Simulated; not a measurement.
# N vacancy in BN: how the atoms around it move

An N vacancy in BN, a crystal with space group F4̄3m: charge state −1, in a supercell of 127 atoms. The atoms were relaxed with r²SCAN.

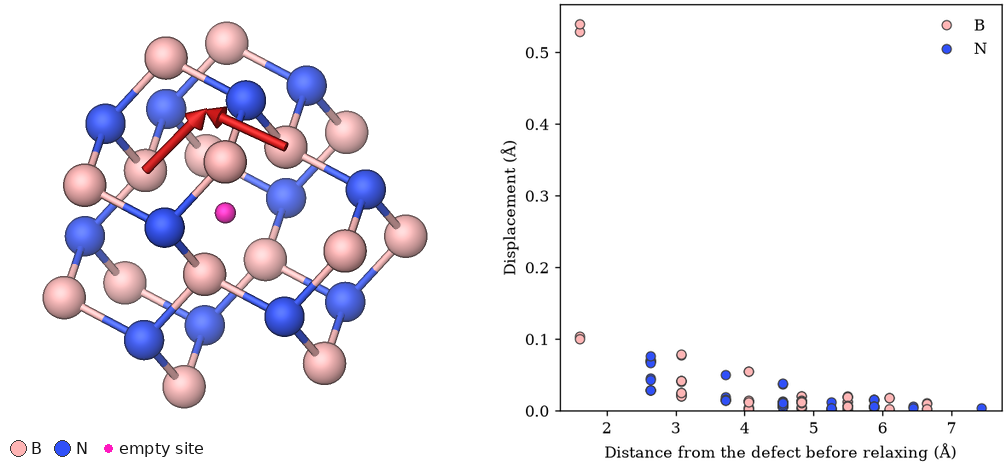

Left: the surroundings of the defect before relaxing, with arrows 3 times as long as the displacements. Right: how far each atom moves.

The nearest neighbours of the empty site are four B. Some of them move toward it and others away: B from 1.61 Å to 1.49–1.66 Å. Most of their motion is sideways: the closest two of them approach each other from 2.63 to 1.73 Å. The largest displacement is 0.54 Å; beyond 5.3 Å, half the shortest distance between a defect and its periodic image, no atom moves by more than 0.03 Å.

Cost of the run (relaxation of atoms, r2SCAN, B64N63, 127 atoms, charge -1, k-mesh 1×1×1, cutoff 500 eV): 3.2 min of wall time on 8 threads of Arm Neoverse V2, shared host.
